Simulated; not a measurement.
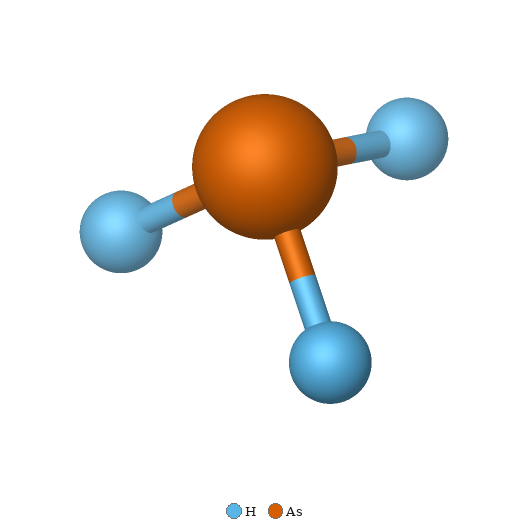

Rendered structure (ball-and-stick style). Every bond is drawn as one stick, whatever its order.

The geometry was computed by an optimisation with PBE0-D4/def2-TZVP.

Question: Give the formula.

Answer: AsH3, 4 atoms: 1 arsenic and 3 hydrogen.

Question: How many sets of symmetry-equivalent atoms are there?

Answer: 2: 3 H, 1 As.

Question: How many bonds of each kind are drawn?

Answer: 3 As–H. Sticks follow a distance rule.

More results for the same structure follow; atom numbers are the same in all pictures, views and colours differ.

## Geometry

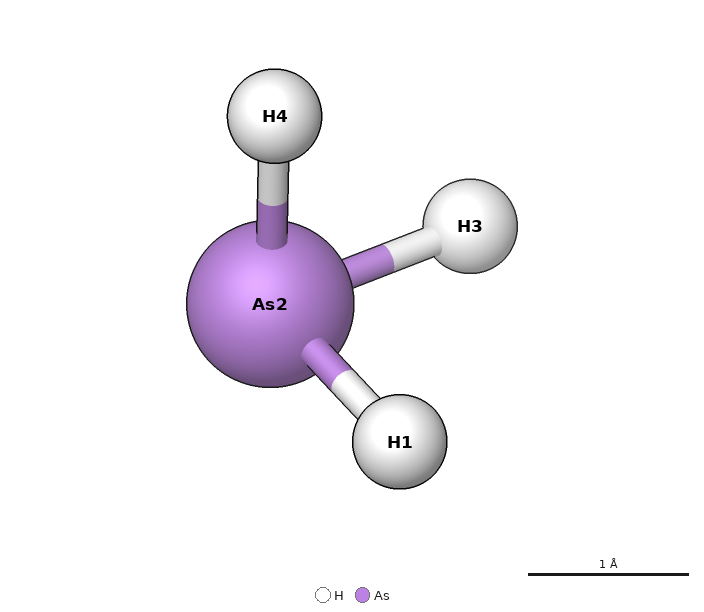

What are the angles H1–As2–H3?

| angle | degrees |
| --- | --- |
| H1–As2–H3 | 92.0 |

## Charges

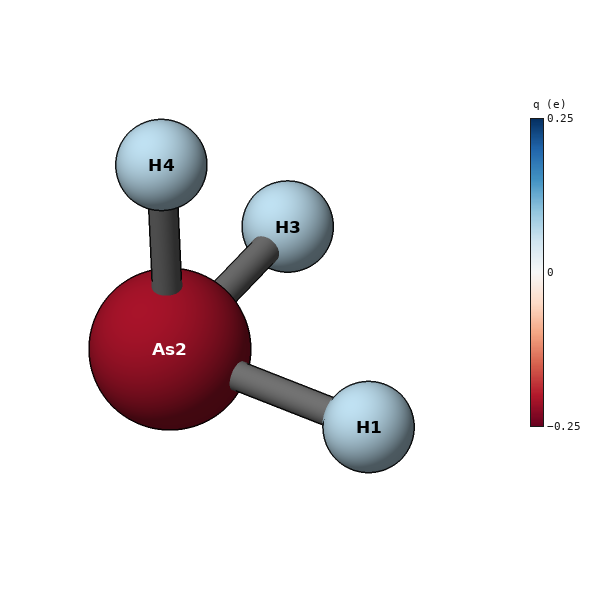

Atoms are coloured by their Mulliken charges. Method: RKS PBE0-D4/def2-TZVP.

List the Mulliken charges.

| atom | value (e) |
| --- | --- |
| H1 | 0.07 |
| As2 | −0.21 |
| H3 | 0.07 |
| H4 | 0.07 |

## Dipole moment

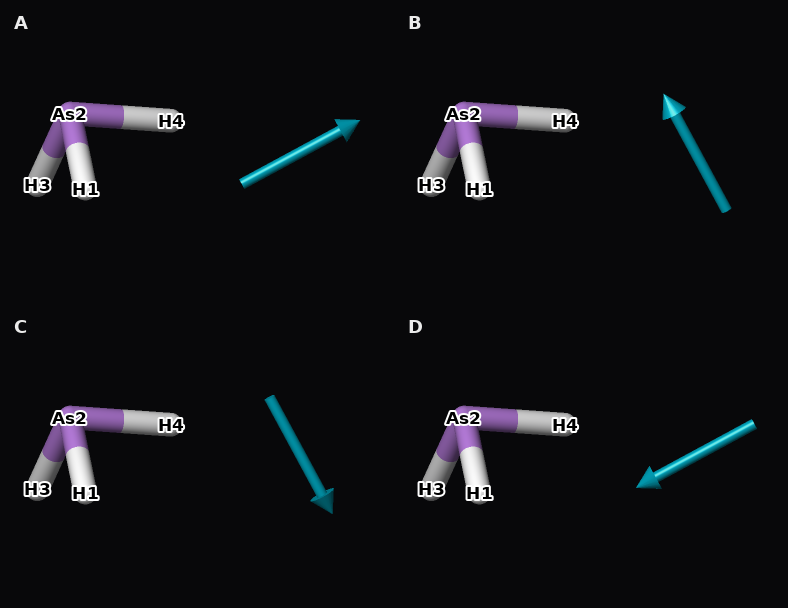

The same molecule four times, each with an arrow. Properties computed with RKS PBE0-D4/def2-TZVP.

Question: Which arrow points along the dipole moment, from the negative to the positive end?

Answer: C. The dipole moment is 0.34 D; it points from the side of As2 to the side of H1, H3, H4 (the outermost atoms at the two ends).

## Electronic properties

Level of theory: RKS PBE0-D4/def2-TZVPP.

Computed properties:

- HOMO energy (Kohn–Sham orbital): −7.81 eV
- LUMO energy (Kohn–Sham orbital): 0.68 eV
- HOMO–LUMO gap: 8.49 eV

Mulliken values depend strongly on the basis set and can even reverse the polarity of a bond.

Wall time of the runs with 4 atoms in the input: PBE0-D4/def2-TZVPP, 0.25 s; PBE0-D4/def2-TZVP relaxation, 1.1 s; PBE0-D4/def2-TZVP vibrational analysis, 3.6 s. They ran on 8 threads of Arm Neoverse V1. Launch command: `dft run in.yaml --threads 8 --pin off --events-out ev --progress --plain --max-ram 19148MiB`. Each time covers all that its run computed. The hosts were shared, so the times are rough. The program was a development build.
